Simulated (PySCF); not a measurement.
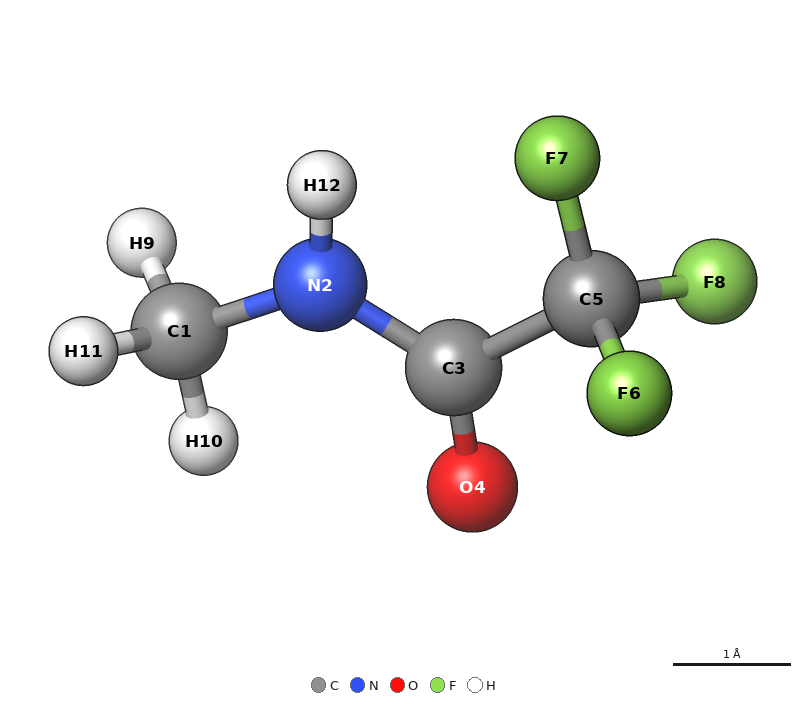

Orthographic view with a scale bar. The computed structure is the end point of a PBE0-D3(BJ)/def2-SVP optimisation. No frequency run is at hand to confirm it as a minimum.

Give an XYZ file in the frame of the picture: x to the right, y up, z towards the viewer, origin at the mean of the atomic positions.

```xyz
12
C3H4F3NO
C   -1.80  -0.11  -0.67
N   -0.59   0.29   0.00
C    0.55  -0.42  -0.10
O    0.71  -1.44  -0.72
C    1.73   0.17   0.70
F    2.06  -0.64   1.70
F    1.44   1.37   1.22
F    2.79   0.32  -0.09
H   -2.12   0.65  -1.41
H   -1.59  -1.05  -1.20
H   -2.62  -0.28   0.04
H   -0.58   1.14   0.54
```

Timing: the PBE0-D3(BJ)/def2-SVP geometry optimisation behind this (12 atoms in its input) took 3 min (wall time) on one thread (processor not recorded).
